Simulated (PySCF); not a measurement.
# C₂H₃FO (Acetyl fluoride): what the fields show

```yaml
atoms:
  - { symbol: C, position_ang: [-0.6385, -0.0712, -0.1213] }
  - { symbol: C, position_ang: [0.8356, -0.0390, 0.1041] }
  - { symbol: O, position_ang: [1.6403, -0.8657, -0.1543] }
  - { symbol: F, position_ang: [1.2071, 1.1257, 0.6632] }
  - { symbol: H, position_ang: [-1.1682, 0.2082, 0.8002] }
  - { symbol: H, position_ang: [-0.9443, -1.0677, -0.4577] }
  - { symbol: H, position_ang: [-0.9003, 0.6758, -0.8862] }
```

Geometry: PBE0-D3(BJ)/def2-SVP.

Method: B3LYP/def2-SVPD, SCF density, gas phase (PySCF).

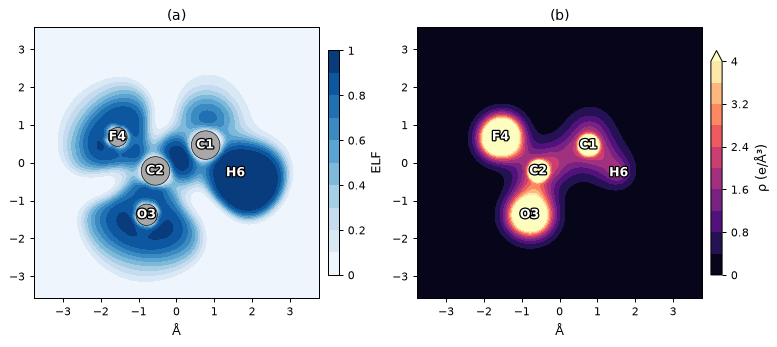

Figure 1. (a) ELF; (b) total electron density on the plane of atoms C1, C2 and F4. Grey discs cover the atomic cores in the ELF map.

Read the bonding off the picture.

- Atoms in the plane: C, O, F and H.
- C–O (1.18 Å): ρ at the midpoint is about 3.6 e/Å³; the ELF peaks at about 0.85 between the atoms: a multiple bond.
- C–F (1.34 Å): ρ at the midpoint is about 2.3 e/Å³, with its minimum of 1.8 e/Å³ about 0.5 Å from C; the ELF peaks at about 0.85 between the atoms; a shared but strongly polarised pair.
- C–C (1.49 Å): the density is about 1.8 e/Å³ at the midpoint; the ELF peaks at about 0.95 between the atoms: a covalent bond.
- C–H (1.10 Å): the density is about 2 e/Å³ at the midpoint; the ELF climbs to about 1 towards the hydrogen, as it does in any bond to H: an ordinary covalent bond to hydrogen.
- The ELF also peaks beside O3 and F4, away from the bonds: lone-pair regions.

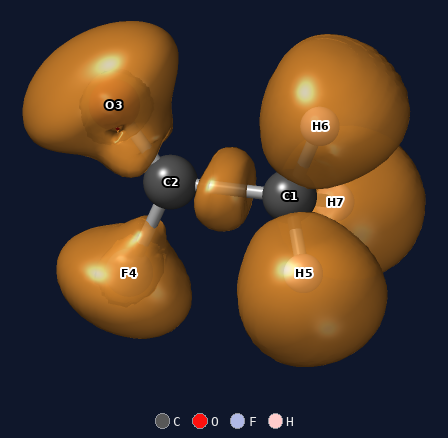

Figure 2. Isosurface of the electron localisation function at 0.75 (orange), seen at a tilt. Core shells and regions of very low density are left out.

Identify the bonds, lone pairs and shells in this picture.

At this value the surface marks out one region between bonded C–C atoms (shared pairs), three regions around hydrogen nuclei, one region on F in which the atom's valence shell and bonds are merged and one region on O in which the atom's valence shell and bonds are merged.

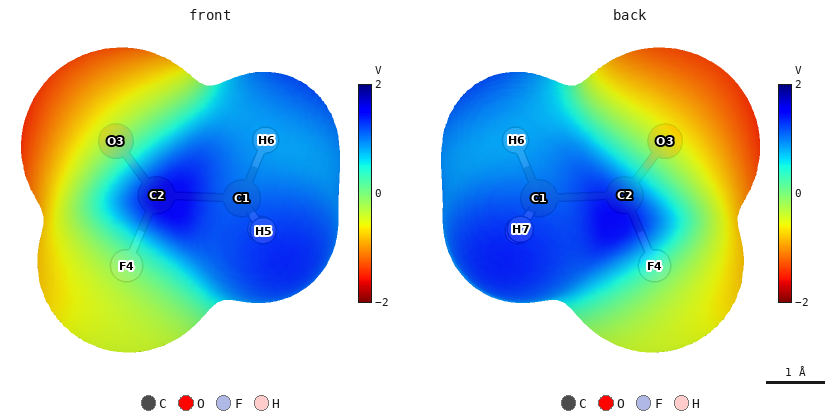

Figure 3. The electrostatic potential painted on the density surface at 0.002 e/bohr³, seen from the front and from behind; red is negative and blue positive.

Which sites attract a positive test charge, and which a negative one?

A positive charge is drawn to the negative regions and a negative charge to the positive ones. The most negative region (about −1.4 V, or −32 kcal/mol for a unit charge) lies over O3, the most positive (about +1.5 V, or +35 kcal/mol for a unit charge) over the π face of C2. O3 is a likely acceptor of a hydrogen bond.

Timing: the TDDFT B3LYP/def2-SVPD run behind this (7 atoms in its input) took 5.9 s of wall time on one thread of Arm Neoverse V2, with a peak memory of 0.47 GiB. The host was shared with other jobs.
